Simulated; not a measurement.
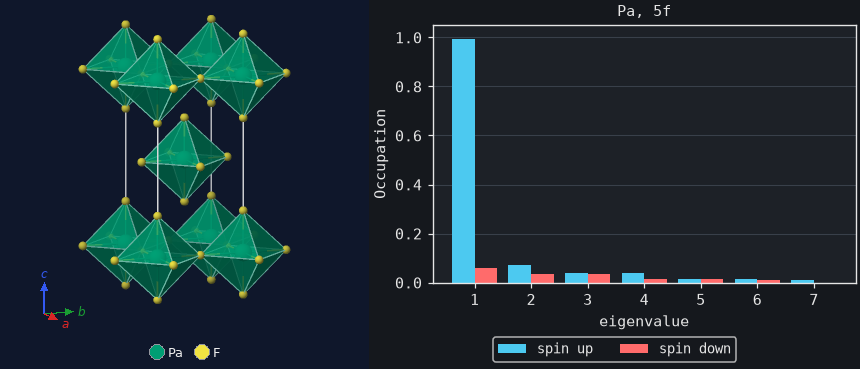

Eigenvalues of the local occupation matrix of the f shell (Löwdin-orthogonalised atomic projectors). The structure is drawn too. System: PaF₄, space group I4/mmm (No. 139), 5 atoms in the cell, SnF4 type. DFT PBEsol+U, scalar-relativistic, plane waves, PAW, Ueff = 8 eV on Pa f, spin-polarised, 4×4×4 k mesh, 420 eV cutoff, Gaussian smearing of 0.05 eV.

Counting eigenvalues over 0.6 as filled, Pa has 1 filled f state (f¹), 1 up and 0 down; the eigenvalues sum to 1.3. The small eigenvalues come from mixing with neighbours' orbitals.

Start of the run: from atoms. Such runs often end in metastable states, so this need not be the lowest one. The atoms aren't at rest in this cell (largest force 2.6 eV/Å), so the relaxed material can differ. The k mesh is coarse for this system. The cell is at −13 GPa in this functional. Spin-orbit coupling is left out, which matters for Pa.

The PBEsol+U single point behind this (5 atoms in its input) took 13 s of wall time on 4 threads of Intel Xeon Platinum 8223CL (Skylake/Cascade Lake), with a peak memory of 0.85 GiB. The host was shared with other jobs. The program was a development build.
